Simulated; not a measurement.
```xyz
15

B    -0.1315   -0.2790   -0.0748
C     1.1552   -1.0275    0.4263
C    -0.2729    0.1021   -1.5917
C    -1.3410   -0.0635    0.9033
H     1.4008    2.2044    0.7459
H     0.7960    2.5744    0.5118
H     0.9739   -2.1027    0.2775
H     2.0580   -0.7939   -0.1434
H     1.3576   -0.9022    1.4929
H    -0.9652    0.9256   -1.7828
H    -0.6990   -0.7759   -2.1003
H     0.6778    0.3061   -2.0902
H    -1.9604   -0.9713    0.8457
H    -1.0529    0.0376    1.9525
H    -1.9967    0.7659    0.6271
```

The reactant side of a reaction path; geometry: PBE0-D4/def2-TZVP.

Method: RKS PBE0-D4/def2-TZVPP.

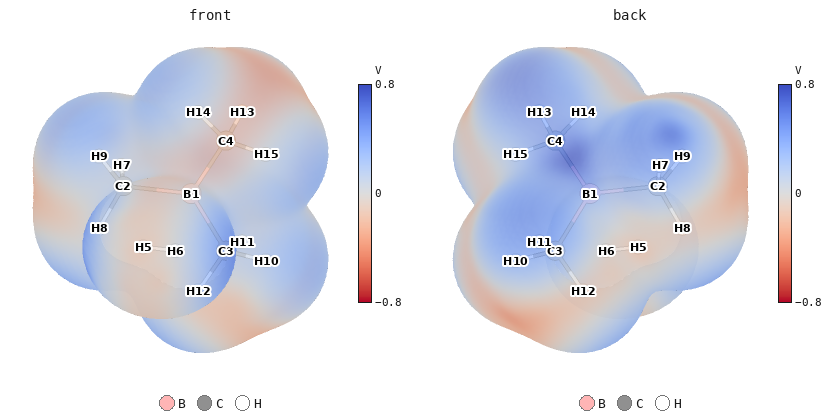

C3H9B···H2. The electrostatic potential painted on the density surface at 0.001 e/bohr³, seen from the front and from behind; red is negative and blue positive.

Q: Which sites attract a positive test charge, and which a negative one?

A: A positive charge is drawn to the negative regions and a negative charge to the positive ones. The most negative region (about −0.3 V) lies over C3 and C4, the most positive (about +0.6 V) over B1 and H7.

A run of the PBE0-D4/def2-TZVPP calculation behind this (15 atoms in its input) needed 2.6 s (wall time) on 4 threads of Arm Neoverse V2. Launch command: `dft run in.yaml --threads 4 --pin off --events-out ev --progress --plain --max-ram 9574MiB`. The host was shared, and the program was a development build.
